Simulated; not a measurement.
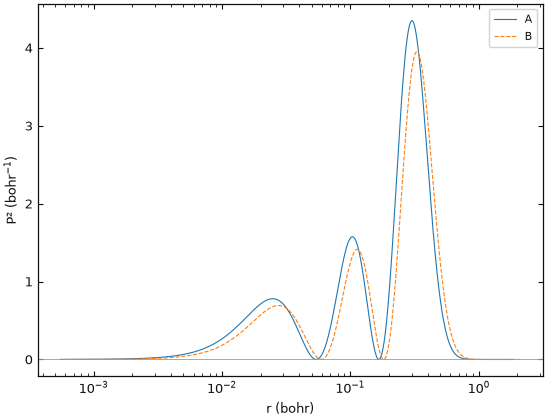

Two nuclei with the same 56 electrons, [Kr] 4d10 4f10 (open shells shared over both j by 2j + 1), were computed: Pa³⁵⁺; Rn³⁰⁺. Computed with the in-house radial solver: Dirac Kohn-Sham, BLYP, spin-unpolarised, spherical densities, finite nucleus.

The plot shows P² of the 4p1/2 orbital in both runs (large components where relativistic).

### Assign A and B.

A is Pa³⁵⁺ (⟨r⟩ = 0.316 bohr, eigenvalue −2292 eV); B is Rn³⁰⁺ (⟨r⟩ = 0.347 bohr, eigenvalue −1806 eV). The larger nuclear charge pulls the orbital in.

Time and hardware: two timed runs behind this took 0.12 s of wall time each, on one thread (processor not recorded).
